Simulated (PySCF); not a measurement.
# Run report: C6H10OSn, geometry relaxation

System: C6H10OSn.
Method: PBE0-D3(BJ)/def2-SVP geometry optimisation from the GFN2-xTB point and Hessian, gas phase (PySCF 2.14.0).

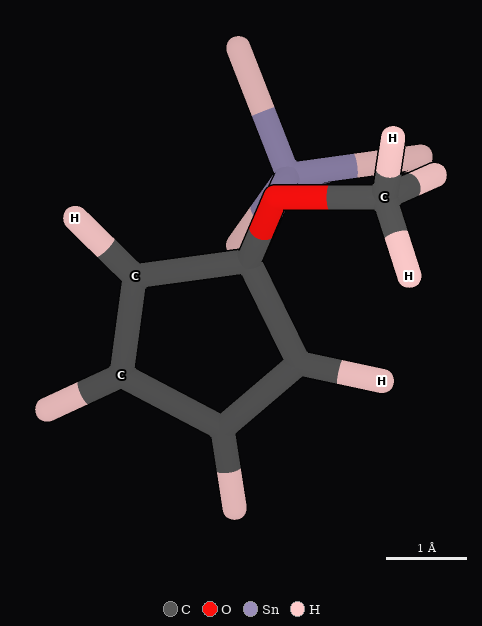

*The structure as given in the input (stick view, seen at a tilt). Sticks mark near contacts.*

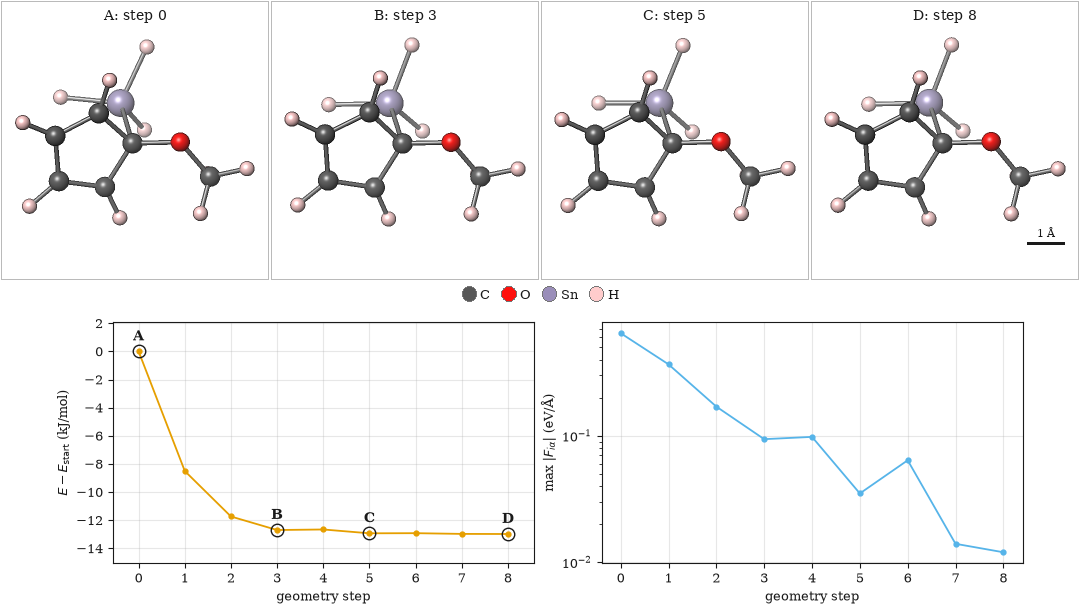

*Frames of the relaxation (ball-and-stick view, seen at a tilt) above the curves, on which the letters mark them (steps are counted from 0).*

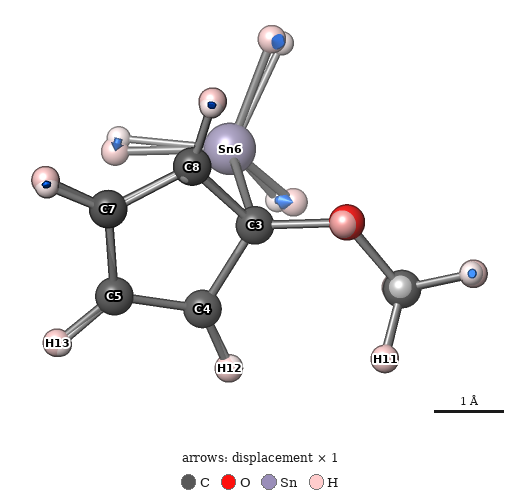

*Start (faint) and end (solid) with the displacements as blue arrows, at true length (ball-and-stick view, seen at a tilt). The two geometries are laid on each other by the best rigid fit.*

After 8 geometry steps the energy has fallen by 13.0 kJ/mol. Largest force component: 0.65 eV/Å at the start, 0.012 eV/Å at the end. The atom that moves furthest after the best rigid fit is H14 (0.32 Å). Largest moves by element: H 0.32 Å, O 0.07 Å, C 0.06 Å, Sn 0.05 Å. Distances before and after: C3–Sn6 2.345 → 2.302 Å, C7–C8 1.354 → 1.373 Å, C4–C5 1.356 → 1.374 Å, Sn6–H15 1.692 → 1.708 Å. Among the angles that change: C3–Sn6–H14 117.0° → 108.1°, H14–Sn6–H15 104.9° → 111.3°, H14–Sn6–H16 102.7° → 107.4°. (Atoms are counted from 1 in the order of the input.)

The input that produced these results follows, with the program's output.

**Input**
```
{"job": {"xc": "PBE0", "basis": "def2-SVP", "kind": "refine"}, "charge": 0, "multiplicity": 1}
C      2.208190     0.765576     0.851431
O      1.608623    -0.432432     0.431125
C      0.371875    -0.312293    -0.127223
C     -0.091232     0.818138    -0.937485
C     -0.924718     0.336304    -1.891825
Sn    -1.261728    -0.119469     1.543955
C     -0.988161    -1.087006    -1.791809
C     -0.204239    -1.497324    -0.766353
H      3.135621     0.485104     1.345805
H      1.567110     1.301665     1.561425
H      2.429195     1.419591     0.003217
H      0.205882     1.837861    -0.781290
H     -1.459923     0.922710    -2.616691
H     -1.259411     1.323367     2.475440
H     -2.810976    -0.198554     0.868911
H     -1.110085    -1.333749     2.732329
H     -1.570154    -1.718526    -2.437930
H      0.042520    -2.496751    -0.466726
```

The first line tells a small driver script what to run in PySCF; the rest is the geometry in Å.

Run as:
```bash
OMP_NUM_THREADS=1 python <driver script> task.json out
```

**What the program printed**
```
step      E/eV     max force
  0    -14245.55594   0.6821
  1    -14245.64404   0.3914
  2    -14245.67754   0.1791
  3    -14245.68751   0.1172
  4    -14245.68710   0.1290
  5    -14245.68992   0.0534
  6    -14245.68983   0.0749
  7    -14245.69036   0.0172
  8    -14245.69044   0.0142
```

**Trajectory as extended XYZ (Å, eV, eV/Å), 9 frames, from step=0 to step=8**
```
18
Properties=species:S:1:pos:R:3:forces:R:3 step=0 energy=-14245.55594
C     2.2082    0.7656    0.8514   -0.1950  -0.5430  -0.1290
O     1.6086   -0.4324    0.4311    0.2400   0.1630   0.0650
C     0.3719   -0.3123   -0.1272   -0.3420  -0.1710   0.3440
C    -0.0912    0.8181   -0.9375    0.3750   0.1660   0.3160
C    -0.9247    0.3363   -1.8918   -0.0940  -0.1290  -0.2930
Sn   -1.2617   -0.1195    1.5440   -0.0630   0.0670   0.0000
C    -0.9882   -1.0870   -1.7918   -0.1060   0.0830  -0.2650
C    -0.2042   -1.4973   -0.7664    0.2810   0.0750   0.4040
H     3.1356    0.4851    1.3458    0.3150   0.0060   0.1710
H     1.5671    1.3017    1.5614   -0.1820   0.2120   0.2360
H     2.4292    1.4196    0.0032    0.0900   0.2400  -0.2180
H     0.2059    1.8379   -0.7813    0.0810   0.6170   0.0760
H    -1.4599    0.9227   -2.6167   -0.3580   0.3650  -0.3120
H    -1.2594    1.3234    2.4754    0.2560   0.2420  -0.0510
H    -2.8110   -0.1986    0.8689   -0.2080  -0.0680  -0.3020
H    -1.1101   -1.3337    2.7323    0.1940  -0.2980   0.0440
H    -1.5702   -1.7185   -2.4379   -0.3690  -0.3780  -0.2860
H     0.0425   -2.4968   -0.4667    0.0860  -0.6470   0.1980
18
Properties=species:S:1:pos:R:3:forces:R:3 step=1 energy=-14245.64404
C     2.1970    0.7713    0.8651   -0.1060  -0.2900  -0.0590
O     1.6029   -0.4262    0.4471    0.0460   0.0820   0.0370
C     0.3579   -0.3101   -0.1131   -0.0700  -0.1070   0.1460
C    -0.0924    0.8194   -0.9386    0.2210   0.1140   0.1760
C    -0.9282    0.3300   -1.8960   -0.0540  -0.0020  -0.1900
Sn   -1.2636   -0.1219    1.5325   -0.1000   0.0620   0.1000
C    -0.9952   -1.0948   -1.7862   -0.0760  -0.0270  -0.1630
C    -0.2119   -1.5014   -0.7507    0.1800   0.0210   0.2350
H     3.1273    0.5009    1.3687    0.1860   0.0050   0.1020
H     1.5520    1.3165    1.5718   -0.0970   0.1230   0.1360
H     2.4243    1.4284    0.0148    0.0540   0.1380  -0.1220
H     0.1973    1.8486   -0.7854    0.0310   0.3610   0.0530
H    -1.4756    0.9209   -2.6179   -0.2110   0.2070  -0.1740
H    -1.1595    1.3263    2.4717    0.1460   0.0360  -0.1030
H    -2.8047   -0.1572    0.8049   -0.0370  -0.0360  -0.1120
H    -1.0782   -1.3929    2.6732    0.0750  -0.1070  -0.0430
H    -1.5883   -1.7359   -2.4240   -0.2190  -0.2150  -0.1520
H     0.0273   -2.5078   -0.4417    0.0330  -0.3670   0.1320
18
Properties=species:S:1:pos:R:3:forces:R:3 step=2 energy=-14245.67754
C     2.1888    0.7805    0.8820   -0.0450  -0.1280  -0.0250
O     1.6020   -0.4158    0.4554   -0.0020   0.0440   0.0310
C     0.3571   -0.3053   -0.1136   -0.0050  -0.0660   0.0280
C    -0.0903    0.8206   -0.9501    0.1210   0.0700   0.0980
C    -0.9312    0.3217   -1.9049   -0.0400   0.0050  -0.1060
Sn   -1.2611   -0.1268    1.5201   -0.0290   0.0620   0.0640
C    -1.0007   -1.1054   -1.7819   -0.0620  -0.0250  -0.1050
C    -0.2120   -1.5046   -0.7415    0.1050  -0.0050   0.1450
H     3.1228    0.5155    1.3886    0.0890   0.0000   0.0490
H     1.5407    1.3236    1.5922   -0.0480   0.0570   0.0650
H     2.4177    1.4481    0.0361    0.0250   0.0640  -0.0600
H     0.1869    1.8588   -0.7988    0.0110   0.1700   0.0270
H    -1.4949    0.9126   -2.6215   -0.0990   0.0970  -0.0800
H    -1.0617    1.3071    2.4638    0.0740   0.0030  -0.0610
H    -2.7955   -0.1055    0.7796   -0.0440  -0.0160  -0.0700
H    -1.0852   -1.4417    2.6092    0.0370  -0.0740  -0.0040
H    -1.6106   -1.7552   -2.4033   -0.0990  -0.0930  -0.0620
H     0.0157   -2.5141   -0.4149    0.0120  -0.1660   0.0650
18
Properties=species:S:1:pos:R:3:forces:R:3 step=3 energy=-14245.68751
C     2.1871    0.7964    0.8920   -0.0080  -0.0310  -0.0030
O     1.6067   -0.4030    0.4660   -0.0180   0.0140   0.0080
C     0.3690   -0.3016   -0.1210   -0.0010  -0.0230   0.0280
C    -0.0839    0.8201   -0.9596    0.0300   0.0220   0.0210
C    -0.9381    0.3123   -1.9048   -0.0200  -0.0110  -0.0420
Sn   -1.2612   -0.1357    1.5050   -0.0760   0.0200   0.0530
C    -1.0097   -1.1153   -1.7684   -0.0390   0.0040  -0.0590
C    -0.2066   -1.5077   -0.7300    0.0320  -0.0070   0.0610
H     3.1200    0.5379    1.4087    0.0180   0.0000   0.0100
H     1.5323    1.3438    1.5956   -0.0110   0.0140   0.0140
H     2.4224    1.4629    0.0442    0.0080   0.0150  -0.0190
H     0.1861    1.8646   -0.8146    0.0050   0.0430   0.0120
H    -1.5195    0.9021   -2.6133   -0.0190   0.0210  -0.0120
H    -0.9779    1.2719    2.4785    0.0080  -0.0880  -0.0770
H    -2.7897   -0.0374    0.7329    0.0940  -0.0160   0.0430
H    -1.1247   -1.5072    2.5447    0.0000   0.0650  -0.0580
H    -1.6392   -1.7720   -2.3693   -0.0080  -0.0050   0.0000
H     0.0153   -2.5179   -0.3904    0.0050  -0.0390   0.0200
18
Properties=species:S:1:pos:R:3:forces:R:3 step=4 energy=-14245.68710
C     2.1828    0.7841    0.9074    0.0150   0.0500   0.0080
O     1.5990   -0.4104    0.4751   -0.0280  -0.0110  -0.0100
C     0.3653   -0.3039   -0.1229    0.0360   0.0150  -0.0320
C    -0.0812    0.8249   -0.9585   -0.0320  -0.0190  -0.0030
C    -0.9388    0.3221   -1.9078   -0.0130   0.0000   0.0120
Sn   -1.2592   -0.1366    1.4958    0.0650  -0.0290  -0.0560
C    -1.0158   -1.1069   -1.7762    0.0010  -0.0050   0.0090
C    -0.2125   -1.5066   -0.7362   -0.0300  -0.0150  -0.0250
H     3.1132    0.5211    1.4297   -0.0290   0.0000  -0.0160
H     1.5270    1.3354    1.6100    0.0220  -0.0160  -0.0250
H     2.4274    1.4535    0.0620   -0.0090  -0.0220   0.0230
H     0.1846    1.8718   -0.8038   -0.0020  -0.0530  -0.0060
H    -1.5263    0.9201   -2.6083    0.0400  -0.0380   0.0310
H    -0.9866    1.3052    2.3846    0.0120   0.0980   0.0830
H    -2.7845   -0.1193    0.7461   -0.0910   0.0050  -0.0420
H    -1.0488   -1.4590    2.5657   -0.0010  -0.0550   0.0470
H    -1.6563   -1.7600   -2.3728    0.0440   0.0400   0.0260
H    -0.0008   -2.5212   -0.3938    0.0000   0.0550  -0.0220
18
Properties=species:S:1:pos:R:3:forces:R:3 step=5 energy=-14245.68992
C     2.1836    0.7960    0.8910    0.0100   0.0170   0.0090
O     1.5909   -0.4060    0.4898   -0.0300   0.0120   0.0080
C     0.3596   -0.3032   -0.1132    0.0210   0.0000  -0.0260
C    -0.0845    0.8228   -0.9518    0.0020  -0.0010   0.0090
C    -0.9322    0.3184   -1.9073    0.0060  -0.0020   0.0130
Sn   -1.2691   -0.1441    1.5033    0.0280   0.0350   0.0290
C    -1.0068   -1.1095   -1.7759    0.0070   0.0070   0.0190
C    -0.2126   -1.5071   -0.7296    0.0020   0.0030  -0.0020
H     3.1063    0.5372    1.4280   -0.0160   0.0100  -0.0120
H     1.5287    1.3748    1.5715    0.0180  -0.0190  -0.0210
H     2.4406    1.4353    0.0268   -0.0030  -0.0130   0.0200
H     0.1820    1.8681   -0.7971   -0.0010  -0.0050  -0.0020
H    -1.5101    0.9134   -2.6152   -0.0060   0.0020  -0.0080
H    -0.9623    1.2722    2.4445   -0.0120  -0.0290  -0.0200
H    -2.8014   -0.0725    0.7550   -0.0030   0.0040  -0.0060
H    -1.0929   -1.4990    2.5457   -0.0090  -0.0100   0.0050
H    -1.6351   -1.7631   -2.3806   -0.0130  -0.0130  -0.0120
H     0.0037   -2.5194   -0.3885   -0.0020   0.0020  -0.0030
18
Properties=species:S:1:pos:R:3:forces:R:3 step=6 energy=-14245.68983
C     2.1897    0.7997    0.8882   -0.0070  -0.0180  -0.0040
O     1.5987   -0.4026    0.4858    0.0050   0.0020   0.0030
C     0.3674   -0.3025   -0.1149    0.0000  -0.0050   0.0090
C    -0.0837    0.8219   -0.9501    0.0050   0.0030  -0.0080
C    -0.9379    0.3157   -1.8991    0.0000   0.0030  -0.0120
Sn   -1.2670   -0.1435    1.5020   -0.0640  -0.0340  -0.0190
C    -1.0104   -1.1118   -1.7659   -0.0070  -0.0020  -0.0150
C    -0.2076   -1.5075   -0.7256    0.0040   0.0050   0.0050
H     3.1174    0.5433    1.4155    0.0120  -0.0040   0.0070
H     1.5380    1.3703    1.5761   -0.0110   0.0120   0.0110
H     2.4366    1.4445    0.0267    0.0040   0.0080  -0.0140
H     0.1848    1.8670   -0.8005   -0.0010   0.0070   0.0040
H    -1.5205    0.9089   -2.6051   -0.0010   0.0010   0.0040
H    -0.9717    1.2622    2.4575    0.0140  -0.0010   0.0030
H    -2.7877   -0.0518    0.7229    0.0420  -0.0030   0.0310
H    -1.1292   -1.5134    2.5367    0.0040   0.0320  -0.0190
H    -1.6420   -1.7669   -2.3668    0.0020   0.0030   0.0060
H     0.0133   -2.5192   -0.3871    0.0000  -0.0110   0.0080
18
Properties=species:S:1:pos:R:3:forces:R:3 step=7 energy=-14245.69036
C     2.1865    0.8009    0.8882    0.0010   0.0040   0.0010
O     1.5926   -0.4025    0.4930   -0.0080   0.0050   0.0020
C     0.3634   -0.3021   -0.1134    0.0070  -0.0010  -0.0030
C    -0.0832    0.8223   -0.9513    0.0000   0.0000  -0.0010
C    -0.9337    0.3164   -1.9039   -0.0010   0.0000   0.0000
Sn   -1.2697   -0.1468    1.5023   -0.0060   0.0010   0.0080
C    -1.0083   -1.1110   -1.7701   -0.0040  -0.0010  -0.0040
C    -0.2101   -1.5071   -0.7260    0.0020  -0.0020   0.0040
H     3.1096    0.5446    1.4248   -0.0040   0.0020  -0.0020
H     1.5328    1.3821    1.5666    0.0040  -0.0050  -0.0060
H     2.4427    1.4363    0.0215   -0.0010  -0.0050   0.0060
H     0.1840    1.8678   -0.7994   -0.0010  -0.0020   0.0000
H    -1.5139    0.9102   -2.6115    0.0010  -0.0010   0.0010
H    -0.9584    1.2571    2.4580   -0.0010  -0.0140  -0.0100
H    -2.7961   -0.0534    0.7409    0.0130   0.0010   0.0070
H    -1.1183   -1.5154    2.5334   -0.0030   0.0100  -0.0060
H    -1.6391   -1.7660   -2.3721    0.0030   0.0040   0.0030
H     0.0076   -2.5191   -0.3848   -0.0010   0.0050  -0.0010
18
Properties=species:S:1:pos:R:3:forces:R:3 step=8 energy=-14245.69044
C     2.1863    0.8032    0.8866    0.0020   0.0050   0.0010
O     1.5908   -0.4013    0.4970   -0.0080   0.0050   0.0030
C     0.3627   -0.3018   -0.1119    0.0080  -0.0010  -0.0090
C    -0.0833    0.8223   -0.9503   -0.0010  -0.0010  -0.0010
C    -0.9330    0.3160   -1.9036    0.0020   0.0010   0.0020
Sn   -1.2710   -0.1499    1.5023   -0.0040   0.0090   0.0060
C    -1.0076   -1.1113   -1.7696   -0.0010   0.0000   0.0010
C    -0.2102   -1.5071   -0.7246    0.0010   0.0010   0.0010
H     3.1077    0.5480    1.4266   -0.0050   0.0020  -0.0030
H     1.5325    1.3897    1.5603    0.0060  -0.0060  -0.0070
H     2.4456    1.4329    0.0166   -0.0020  -0.0060   0.0070
H     0.1834    1.8678   -0.7983   -0.0010  -0.0030   0.0000
H    -1.5126    0.9096   -2.6117    0.0010  -0.0010   0.0000
H    -0.9508    1.2493    2.4614   -0.0030  -0.0120  -0.0070
H    -2.7967   -0.0463    0.7416    0.0090   0.0000   0.0060
H    -1.1254   -1.5216    2.5289   -0.0020   0.0020  -0.0020
H    -1.6378   -1.7663   -2.3719    0.0000   0.0000   0.0010
H     0.0076   -2.5189   -0.3831   -0.0010   0.0030  -0.0010
```

**Summary**

```csv
quantity,value
outcome,converged
total energy,−523.519472 hartree
hardware,"1 CPU thread, shared host"
wall time,2.8 min
peak memory,0.74 GiB
```

Hardware used: one thread of AMD EPYC 9R45. The machine was shared with other jobs.
